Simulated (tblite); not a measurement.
Geometry relaxation, with input and output: C2H8Ge2Si (part 1 of 2)

System: C2H8Ge2Si, SMILES C#[C][GeH2][GeH2][SiH3].
Method: GFN2-xTB geometry optimisation, gas phase (tblite 0.8.0).

It belongs to a series of runs on one base structure; here: H on Ge replaced by ethynyl.

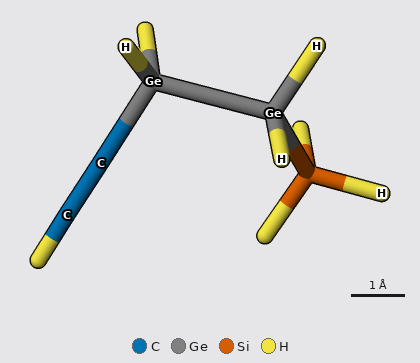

*The structure as given in the input (stick view, seen at a tilt). Sticks mark near contacts.*

The input:
```
{"job": {"kind": "relax", "xc": "GFN2-xTB", "basis": "xTB"}, "charge": 0, "multiplicity": 1}
C      2.899700     1.139700    -0.261000
C      2.155000     0.200900    -0.418600
Ge     1.016500    -1.291100    -0.637800
Ge    -1.017800    -0.888500     0.562500
Si    -1.916900     1.120800    -0.102700
H      3.528000     1.973000    -0.132000
H      0.680700    -1.450600    -2.150700
H      1.699900    -2.566000    -0.103700
H     -2.019000    -2.042800     0.288600
H     -0.710000    -0.835900     2.092500
H     -3.156300     1.384600     0.637000
H     -0.947600     2.192900     0.146800
H     -2.216600     1.063600    -1.539100
```

The first line tells a small driver script what to run in tblite; the rest is the geometry in Å.

Machine: 1 CPU thread, shared host.

Command:
```bash
OMP_NUM_THREADS=1 python <driver script> task.json out
```

Output:
```
step      E/eV     max force
  0    -377.06278    0.838
  1    -377.08418    1.728
  2    -377.13472    0.598
  3    -377.15654    0.467
  4    -377.18510    0.511
  5    -377.20323    0.448
  6    -377.21479    0.346
  7    -377.22054    0.267
  8    -377.22579    0.229
  9    -377.23073    0.213
 10    -377.23525    0.204
 11    -377.23801    0.202
 12    -377.23966    0.132
 13    -377.24084    0.087
 14    -377.24183    0.088
 15    -377.24281    0.082
 16    -377.24359    0.064
 17    -377.24403    0.049
 18    -377.24427    0.048
 19    -377.24447    0.041
 20    -377.24466    0.035
 21    -377.24490    0.044
 22    -377.24523    0.048
 23    -377.24569    0.066
 24    -377.24627    0.065
 25    -377.24685    0.058
 26    -377.24729    0.048
 27    -377.24757    0.040
 28    -377.24780    0.045
 29    -377.24812    0.060
 30    -377.24869    0.105
 31    -377.24973    0.152
 32    -377.25116    0.164
 33    -377.25224    0.108
 34    -377.25272    0.042
 35    -377.25291    0.042
 36    -377.25306    0.037
 37    -377.25331    0.056
 38    -377.25359    0.058
 39    -377.25379    0.035
 40    -377.25388    0.027
 41    -377.25393    0.026
 42    -377.25400    0.027
 43    -377.25413    0.045
 44    -377.25431    0.052
 45    -377.25447    0.038
 46    -377.25456    0.019
 47    -377.25460    0.020
 48    -377.25466    0.021
 49    -377.25477    0.037
 50    -377.25495    0.049
 51    -377.25516    0.046
 52    -377.25531    0.025
 53    -377.25538    0.022
 54    -377.25543    0.020
 55    -377.25552    0.031
 56    -377.25566    0.042
 57    -377.25584    0.040
 58    -377.25596    0.022
 59    -377.25600    0.019
 60    -377.25603    0.019
 61    -377.25607    0.018
 62    -377.25616    0.029
 63    -377.25631    0.039
 64    -377.25650    0.035
 65    -377.25662    0.023
 66    -377.25668    0.025
 67    -377.25672    0.025
 68    -377.25678    0.024
 69    -377.25690    0.026
 70    -377.25703    0.022
 71    -377.25711    0.010
 72    -377.25713    0.007
```

Trajectory as extended XYZ (Å, eV, eV/Å), 37 of the 73 frames kept, from step=0 to step=72:
```
13
Properties=species:S:1:pos:R:3:forces:R:3 step=0 energy=-377.06278
C     2.8997    1.1397   -0.2610   -0.4230  -0.4600  -0.0930
C     2.1550    0.2009   -0.4186    0.6210   0.3960  -0.0460
Ge    1.0165   -1.2911   -0.6378   -0.5990  -0.5860   0.0170
Ge   -1.0178   -0.8885    0.5625    0.0800  -0.2240   0.2390
Si   -1.9169    1.1208   -0.1027   -0.3070   0.3670  -0.0570
H     3.5280    1.9730   -0.1320    0.0330   0.0540   0.0320
H     0.6807   -1.4506   -2.1507    0.3790   0.0110   0.5080
H     1.6999   -2.5660   -0.1037    0.0980   0.3550  -0.3740
H    -2.0190   -2.0428    0.2886    0.3750   0.2220   0.3470
H    -0.7100   -0.8359    2.0925   -0.2150  -0.3090  -0.5110
H    -3.1563    1.3846    0.6370    0.0530   0.0900  -0.0880
H    -0.9476    2.1929    0.1468   -0.0880   0.0030  -0.0420
H    -2.2166    1.0636   -1.5391   -0.0050   0.0810   0.0680
13
Properties=species:S:1:pos:R:3:forces:R:3 step=2 energy=-377.13472
C     2.8967    1.1397   -0.2619   -0.0230   0.0190  -0.0100
C     2.1676    0.1977   -0.4246   -0.2090  -0.5400  -0.1480
Ge    0.9899   -1.3158   -0.6361    0.0270   0.2370   0.1990
Ge   -1.0149   -0.8975    0.5732   -0.1520   0.3070  -0.1180
Si   -1.9305    1.1371   -0.1052    0.1180  -0.1120   0.0180
H     3.5271    1.9723   -0.1310    0.0160   0.0280   0.0190
H     0.6992   -1.4503   -2.1264    0.2400  -0.0520   0.1920
H     1.7051   -2.5492   -0.1219    0.1710   0.0840  -0.2540
H    -2.0009   -2.0324    0.3058    0.2050   0.0260   0.2920
H    -0.7203   -0.8514    2.0681   -0.1120  -0.2980  -0.1610
H    -3.1546    1.3894    0.6331   -0.1870   0.1430   0.0480
H    -0.9518    2.1933    0.1448   -0.0450   0.0780  -0.0250
H    -2.2170    1.0676   -1.5362   -0.0470   0.0810  -0.0530
13
Properties=species:S:1:pos:R:3:forces:R:3 step=4 energy=-377.18510
C     2.8865    1.1328   -0.2647   -0.2990  -0.4060  -0.0810
C     2.1728    0.1707   -0.4371    0.2660   0.2770   0.0590
Ge    0.9708   -1.3196   -0.6203    0.2540   0.3310   0.1900
Ge   -1.0226   -0.8833    0.5723   -0.1170   0.3190  -0.2350
Si   -1.9355    1.1440   -0.1059   -0.0270  -0.0120   0.0240
H     3.5247    1.9700   -0.1295   -0.1830  -0.2340  -0.0400
H     0.7303   -1.4540   -2.0954    0.0860  -0.0700  -0.1120
H     1.7217   -2.5309   -0.1539    0.1790  -0.1010  -0.0950
H    -1.9731   -2.0236    0.3397   -0.0080  -0.1650   0.1500
H    -0.7360   -0.8846    2.0398    0.0000  -0.1990   0.1960
H    -3.1651    1.4030    0.6326   -0.0880   0.1030  -0.0010
H    -0.9583    2.1995    0.1414   -0.0160   0.0940  -0.0090
H    -2.2206    1.0766   -1.5374   -0.0460   0.0630  -0.0470
13
Properties=species:S:1:pos:R:3:forces:R:3 step=6 energy=-377.21479
C     2.8754    1.1213   -0.2684   -0.0020  -0.0430  -0.0060
C     2.1801    0.1533   -0.4446    0.1000   0.1420   0.0630
Ge    0.9724   -1.3055   -0.6003    0.1520  -0.0580  -0.0450
Ge   -1.0337   -0.8582    0.5609    0.0160  -0.0510   0.0440
Si   -1.9425    1.1514   -0.1059   -0.2020   0.2750  -0.0560
H     3.5118    1.9542   -0.1309   -0.0850  -0.1030  -0.0320
H     0.7568   -1.4604   -2.0798    0.0220  -0.0310  -0.1090
H     1.7433   -2.5237   -0.1811    0.1080  -0.0820   0.0020
H    -1.9545   -2.0272    0.3712   -0.0630  -0.1610   0.0210
H    -0.7468   -0.9187    2.0308    0.0250  -0.0730   0.1670
H    -3.1769    1.4184    0.6318   -0.0040   0.0690  -0.0400
H    -0.9639    2.2090    0.1385   -0.0300   0.0630  -0.0050
H    -2.2258    1.0865   -1.5405   -0.0370   0.0520  -0.0030
13
Properties=species:S:1:pos:R:3:forces:R:3 step=8 energy=-377.22579
C     2.8737    1.1176   -0.2695    0.1160   0.1280   0.0300
C     2.1844    0.1507   -0.4441   -0.1060  -0.1590   0.0010
Ge    0.9829   -1.3036   -0.5966   -0.0200  -0.2020  -0.1070
Ge   -1.0373   -0.8517    0.5594    0.0030  -0.0860   0.1060
Si   -1.9549    1.1684   -0.1090   -0.0290   0.0870  -0.0260
H     3.5041    1.9449   -0.1331    0.1030   0.1470   0.0070
H     0.7669   -1.4645   -2.0818    0.0290  -0.0090  -0.0390
H     1.7575   -2.5270   -0.1897    0.0830  -0.0490   0.0160
H    -1.9522   -2.0385    0.3829   -0.0100  -0.0680  -0.0050
H    -0.7487   -0.9345    2.0385    0.0110  -0.0250   0.0490
H    -3.1828    1.4285    0.6299   -0.0950   0.0960   0.0090
H    -0.9676    2.2167    0.1373   -0.0320   0.0790  -0.0050
H    -2.2303    1.0933   -1.5425   -0.0520   0.0600  -0.0370
13
Properties=species:S:1:pos:R:3:forces:R:3 step=10 energy=-377.23525
C     2.8751    1.1160   -0.2696    0.0360   0.0150   0.0080
C     2.1875    0.1455   -0.4417   -0.0290  -0.0560   0.0110
Ge    0.9909   -1.3167   -0.6004   -0.0960  -0.1000  -0.0190
Ge   -1.0406   -0.8515    0.5651   -0.0260  -0.0160   0.0290
Si   -1.9688    1.1898   -0.1132    0.1050  -0.1660   0.0560
H     3.5037    1.9462   -0.1348    0.0760   0.1140   0.0050
H     0.7784   -1.4693   -2.0877    0.0280  -0.0160  -0.0360
H     1.7777   -2.5345   -0.1965    0.0660  -0.0470   0.0130
H    -1.9511   -2.0544    0.3934    0.0310   0.0250  -0.0110
H    -0.7495   -0.9511    2.0501    0.0040   0.0070  -0.0260
H    -3.1954    1.4456    0.6284   -0.0990   0.0980   0.0080
H    -0.9737    2.2302    0.1357   -0.0420   0.0770  -0.0070
H    -2.2386    1.1046   -1.5471   -0.0550   0.0640  -0.0310
13
Properties=species:S:1:pos:R:3:forces:R:3 step=12 energy=-377.23966
C     2.8772    1.1149   -0.2694   -0.0120  -0.0510  -0.0050
C     2.1893    0.1413   -0.4396    0.0320   0.0510   0.0310
Ge    0.9901   -1.3290   -0.6027   -0.0020   0.0310   0.0380
Ge   -1.0435   -0.8528    0.5698    0.0030  -0.0150  -0.0180
Si   -1.9724    1.1938   -0.1124    0.0270  -0.1160   0.0580
H     3.5061    1.9511   -0.1358   -0.0300  -0.0340  -0.0160
H     0.7871   -1.4730   -2.0924    0.0170  -0.0250  -0.0350
H     1.7927   -2.5407   -0.2003    0.0290  -0.0270   0.0040
H    -1.9482   -2.0614    0.3993    0.0150   0.0390  -0.0170
H    -0.7500   -0.9605    2.0544    0.0080   0.0230  -0.0280
H    -3.2066    1.4605    0.6270    0.0150   0.0550  -0.0480
H    -0.9800    2.2418    0.1343   -0.0700   0.0200  -0.0110
H    -2.2462    1.1146   -1.5504   -0.0320   0.0480   0.0480
13
Properties=species:S:1:pos:R:3:forces:R:3 step=14 energy=-377.24183
C     2.8790    1.1132   -0.2693    0.0030  -0.0160   0.0000
C     2.1899    0.1405   -0.4370   -0.0090   0.0000   0.0210
Ge    0.9893   -1.3324   -0.6018    0.0690   0.0260   0.0000
Ge   -1.0440   -0.8549    0.5708    0.0460  -0.0300  -0.0170
Si   -1.9713    1.1868   -0.1080   -0.0450   0.0310   0.0070
H     3.5058    1.9518   -0.1372   -0.0360  -0.0500  -0.0170
H     0.7914   -1.4761   -2.0963    0.0170  -0.0190   0.0160
H     1.8000   -2.5448   -0.2011   -0.0100   0.0130  -0.0040
H    -1.9461   -2.0610    0.3997   -0.0150   0.0080  -0.0210
H    -0.7495   -0.9618    2.0536    0.0110   0.0240  -0.0100
H    -3.2099    1.4701    0.6233    0.0570   0.0170  -0.0520
H    -0.9876    2.2473    0.1330   -0.0730  -0.0260  -0.0050
H    -2.2514    1.1217   -1.5480   -0.0140   0.0220   0.0840
13
Properties=species:S:1:pos:R:3:forces:R:3 step=16 energy=-377.24359
C     2.8806    1.1104   -0.2692    0.0100   0.0140   0.0050
C     2.1895    0.1395   -0.4332   -0.0330  -0.0510   0.0020
Ge    0.9938   -1.3337   -0.6013    0.0430  -0.0300  -0.0360
Ge   -1.0412   -0.8585    0.5701    0.0510  -0.0050  -0.0230
Si   -1.9727    1.1823   -0.1037   -0.0240   0.0550  -0.0150
H     3.5037    1.9498   -0.1397    0.0100   0.0030  -0.0060
H     0.7963   -1.4801   -2.0988    0.0210  -0.0080   0.0550
H     1.8058   -2.5478   -0.2017   -0.0230   0.0320  -0.0040
H    -1.9458   -2.0605    0.3984   -0.0240  -0.0100  -0.0200
H    -0.7480   -0.9611    2.0529    0.0110   0.0180  -0.0020
H    -3.2098    1.4799    0.6169   -0.0020   0.0000   0.0040
H    -0.9993    2.2508    0.1317   -0.0260  -0.0130   0.0120
H    -2.2572    1.1296   -1.5406   -0.0140  -0.0050   0.0280
13
Properties=species:S:1:pos:R:3:forces:R:3 step=18 energy=-377.24427
C     2.8808    1.1086   -0.2691   -0.0060  -0.0040   0.0000
C     2.1890    0.1376   -0.4312    0.0060  -0.0110   0.0010
Ge    0.9979   -1.3363   -0.6028   -0.0020  -0.0200  -0.0060
Ge   -1.0377   -0.8599    0.5685    0.0140   0.0140  -0.0280
Si   -1.9750    1.1837   -0.1026    0.0040  -0.0060   0.0060
H     3.5030    1.9488   -0.1411    0.0110   0.0040  -0.0030
H     0.8001   -1.4825   -2.0973    0.0180  -0.0090   0.0210
H     1.8081   -2.5478   -0.2025   -0.0040   0.0040   0.0070
H    -1.9467   -2.0613    0.3972   -0.0070   0.0070  -0.0160
H    -0.7469   -0.9606    2.0527    0.0110   0.0150  -0.0110
H    -3.2106    1.4847    0.6145   -0.0370  -0.0020   0.0310
H    -1.0055    2.2524    0.1318    0.0110   0.0190   0.0200
H    -2.2608    1.1331   -1.5366   -0.0200  -0.0110  -0.0220
13
Properties=species:S:1:pos:R:3:forces:R:3 step=20 energy=-377.24466
C     2.8806    1.1076   -0.2690   -0.0080  -0.0110  -0.0020
C     2.1892    0.1358   -0.4302    0.0270   0.0170   0.0030
Ge    0.9998   -1.3389   -0.6038   -0.0090   0.0120   0.0260
Ge   -1.0348   -0.8597    0.5657   -0.0180   0.0090  -0.0110
Si   -1.9763    1.1845   -0.1017   -0.0110  -0.0060   0.0100
H     3.5033    1.9483   -0.1421   -0.0040  -0.0140  -0.0040
H     0.8033   -1.4844   -2.0947    0.0120  -0.0140  -0.0260
H     1.8086   -2.5473   -0.2024    0.0140  -0.0260   0.0180
H    -1.9476   -2.0608    0.3954    0.0090   0.0240  -0.0130
H    -0.7455   -0.9591    2.0514    0.0110   0.0130  -0.0240
H    -3.2133    1.4864    0.6156   -0.0130  -0.0120   0.0200
H    -1.0077    2.2543    0.1334    0.0080   0.0160   0.0170
H    -2.2639    1.1337   -1.5359   -0.0170  -0.0080  -0.0130
13
Properties=species:S:1:pos:R:3:forces:R:3 step=22 energy=-377.24523
C     2.8803    1.1062   -0.2689    0.0090   0.0050  -0.0010
C     2.1907    0.1332   -0.4287    0.0160   0.0020  -0.0020
Ge    1.0023   -1.3416   -0.6032    0.0010   0.0170   0.0230
Ge   -1.0318   -0.8586    0.5602   -0.0440   0.0100   0.0170
Si   -1.9789    1.1849   -0.0995   -0.0300   0.0370  -0.0090
H     3.5037    1.9466   -0.1440   -0.0040  -0.0090  -0.0020
H     0.8091   -1.4886   -2.0930    0.0090  -0.0150  -0.0450
H     1.8101   -2.5488   -0.2001    0.0170  -0.0360   0.0250
H    -1.9483   -2.0575    0.3908    0.0160   0.0240  -0.0080
H    -0.7422   -0.9548    2.0467    0.0060   0.0070  -0.0320
H    -3.2181    1.4877    0.6192    0.0300  -0.0280   0.0000
H    -1.0109    2.2580    0.1376   -0.0200  -0.0150   0.0050
H    -2.2703    1.1338   -1.5354   -0.0060   0.0000   0.0280
13
Properties=species:S:1:pos:R:3:forces:R:3 step=24 energy=-377.24627
C     2.8807    1.1035   -0.2687    0.0310   0.0210  -0.0010
C     2.1949    0.1280   -0.4256   -0.0090  -0.0310  -0.0100
Ge    1.0076   -1.3462   -0.6008    0.0080  -0.0190  -0.0230
Ge   -1.0297   -0.8549    0.5506   -0.0440   0.0410   0.0240
Si   -1.9864    1.1889   -0.0959   -0.0170   0.0530  -0.0260
H     3.5044    1.9431   -0.1479    0.0140   0.0240   0.0070
H     0.8218   -1.4984   -2.0934    0.0120  -0.0090  -0.0170
H     1.8149   -2.5551   -0.1935   -0.0030  -0.0110   0.0250
H    -1.9486   -2.0494    0.3809    0.0070   0.0000   0.0010
H    -0.7350   -0.9459    2.0354   -0.0030  -0.0070  -0.0150
H    -3.2258    1.4882    0.6264    0.0500  -0.0380  -0.0090
H    -1.0193    2.2645    0.1463   -0.0480  -0.0400  -0.0120
H    -2.2838    1.1344   -1.5321    0.0040   0.0170   0.0560
13
Properties=species:S:1:pos:R:3:forces:R:3 step=26 energy=-377.24729
C     2.8822    1.1010   -0.2689    0.0240   0.0000  -0.0070
C     2.2002    0.1222   -0.4230    0.0020  -0.0160  -0.0120
Ge    1.0130   -1.3524   -0.5996   -0.0040  -0.0270  -0.0400
Ge   -1.0309   -0.8480    0.5422   -0.0010   0.0440  -0.0090
Si   -1.9953    1.1961   -0.0938    0.0130  -0.0060  -0.0070
H     3.5059    1.9409   -0.1514    0.0120   0.0270   0.0100
H     0.8359   -1.5091   -2.0954    0.0180  -0.0070   0.0120
H     1.8201   -2.5625   -0.1851   -0.0280   0.0190   0.0200
H    -1.9483   -2.0416    0.3714   -0.0060  -0.0160   0.0100
H    -0.7280   -0.9380    2.0233   -0.0130  -0.0150   0.0170
H    -3.2311    1.4863    0.6337    0.0130  -0.0290   0.0110
H    -1.0306    2.2693    0.1544   -0.0270  -0.0070  -0.0180
H    -2.2977    1.1364   -1.5261   -0.0030   0.0320   0.0130
13
Properties=species:S:1:pos:R:3:forces:R:3 step=28 energy=-377.24780
C     2.8842    1.0998   -0.2695    0.0100  -0.0180  -0.0100
C     2.2029    0.1197   -0.4230    0.0200   0.0120  -0.0100
Ge    1.0144   -1.3557   -0.6012   -0.0050   0.0160  -0.0050
Ge   -1.0319   -0.8429    0.5389    0.0260  -0.0120  -0.0130
Si   -1.9982    1.1987   -0.0936    0.0060  -0.0290   0.0090
H     3.5070    1.9416   -0.1520   -0.0080  -0.0030   0.0060
H     0.8421   -1.5135   -2.0960    0.0160  -0.0120  -0.0070
H     1.8201   -2.5643   -0.1804   -0.0290   0.0150   0.0180
H    -1.9482   -2.0393    0.3687    0.0000   0.0000   0.0120
H    -0.7265   -0.9361    2.0195   -0.0160  -0.0110   0.0160
H    -3.2315    1.4830    0.6371   -0.0120  -0.0200   0.0230
H    -1.0362    2.2704    0.1561    0.0040   0.0300  -0.0120
H    -2.3027    1.1391   -1.5231   -0.0120   0.0330  -0.0280
13
Properties=species:S:1:pos:R:3:forces:R:3 step=30 energy=-377.24869
C     2.8894    1.0964   -0.2715    0.0010  -0.0150  -0.0070
C     2.2089    0.1152   -0.4240    0.0210   0.0190  -0.0120
Ge    1.0171   -1.3598   -0.6048    0.0130   0.0720   0.0400
Ge   -1.0299   -0.8358    0.5312    0.0350  -0.0970   0.0190
Si   -2.0026    1.2002   -0.0921   -0.0230   0.0040   0.0030
H     3.5082    1.9423   -0.1525   -0.0240  -0.0390   0.0000
H     0.8553   -1.5231   -2.0972    0.0090  -0.0180  -0.0410
H     1.8162   -2.5655   -0.1696   -0.0190  -0.0040   0.0200
H    -1.9483   -2.0344    0.3642    0.0160   0.0260   0.0100
H    -0.7250   -0.9328    2.0137   -0.0170  -0.0030  -0.0080
H    -3.2337    1.4747    0.6460   -0.0150  -0.0190   0.0220
H    -1.0465    2.2755    0.1583    0.0180   0.0430  -0.0090
H    -2.3136    1.1476   -1.5200   -0.0130   0.0300  -0.0360
13
Properties=species:S:1:pos:R:3:forces:R:3 step=32 energy=-377.25116
C     2.9069    1.0839   -0.2782   -0.0110   0.0250   0.0070
C     2.2306    0.0995   -0.4275   -0.0040  -0.0010  -0.0240
Ge    1.0298   -1.3688   -0.6129    0.0480   0.0890   0.0600
Ge   -1.0196   -0.8200    0.5050    0.0120  -0.1500   0.0650
Si   -2.0212    1.2071   -0.0862   -0.0480   0.0700  -0.0190
H     3.5107    1.9404   -0.1554   -0.0080  -0.0630  -0.0060
H     0.9029   -1.5589   -2.1047   -0.0050  -0.0170  -0.0430
H     1.8040   -2.5720   -0.1311   -0.0110  -0.0150   0.0130
H    -1.9477   -2.0148    0.3475    0.0320   0.0320  -0.0010
H    -0.7195   -0.9200    1.9912   -0.0100   0.0040  -0.0410
H    -3.2449    1.4472    0.6787    0.0050  -0.0190   0.0010
H    -1.0818    2.2982    0.1669    0.0070   0.0250  -0.0100
H    -2.3544    1.1786   -1.5115   -0.0070   0.0200  -0.0010
13
Properties=species:S:1:pos:R:3:forces:R:3 step=34 energy=-377.25272
C     2.9170    1.0766   -0.2824   -0.0240   0.0310   0.0120
C     2.2448    0.0899   -0.4313   -0.0090  -0.0030  -0.0230
Ge    1.0400   -1.3708   -0.6161    0.0210   0.0080   0.0110
Ge   -1.0128   -0.8154    0.4908   -0.0200  -0.0260   0.0230
Si   -2.0346    1.2142   -0.0833   -0.0010   0.0230  -0.0060
H     3.5123    1.9366   -0.1573    0.0380  -0.0180  -0.0030
H     0.9332   -1.5825   -2.1105   -0.0100  -0.0060   0.0130
H     1.7949   -2.5759   -0.1060   -0.0060  -0.0040   0.0040
H    -1.9459   -2.0018    0.3374    0.0140  -0.0170  -0.0130
H    -0.7170   -0.9125    1.9759    0.0040  -0.0010  -0.0150
H    -3.2517    1.4281    0.6998    0.0050  -0.0090  -0.0080
H    -1.1041    2.3139    0.1713   -0.0070   0.0090  -0.0100
H    -2.3806    1.2000   -1.5065   -0.0060   0.0140   0.0150
13
Properties=species:S:1:pos:R:3:forces:R:3 step=36 energy=-377.25306
C     2.9147    1.0789   -0.2816   -0.0220   0.0100   0.0060
C     2.2436    0.0918   -0.4332    0.0060   0.0170  -0.0140
Ge    1.0400   -1.3687   -0.6150   -0.0140  -0.0140  -0.0010
Ge   -1.0146   -0.8187    0.4946   -0.0070   0.0280  -0.0190
Si   -2.0333    1.2150   -0.0844    0.0180  -0.0180   0.0080
H     3.5142    1.9357   -0.1568    0.0370  -0.0050  -0.0010
H     0.9292   -1.5805   -2.1103   -0.0070  -0.0030   0.0270
H     1.7946   -2.5755   -0.1077   -0.0010   0.0000   0.0030
H    -1.9449   -2.0048    0.3388    0.0010  -0.0320  -0.0120
H    -0.7181   -0.9146    1.9777    0.0060  -0.0040   0.0080
H    -3.2505    1.4284    0.6977   -0.0040  -0.0030  -0.0020
H    -1.1016    2.3135    0.1691   -0.0050   0.0110  -0.0060
H    -2.3779    1.2000   -1.5073   -0.0090   0.0120   0.0040
```

Cost: the GFN2-xTB geometry optimisation behind this (13 atoms in its input) took 0.47 s of wall time on one thread of Arm Neoverse V1, with a peak memory of 0.18 GiB. The machine was shared with other jobs.
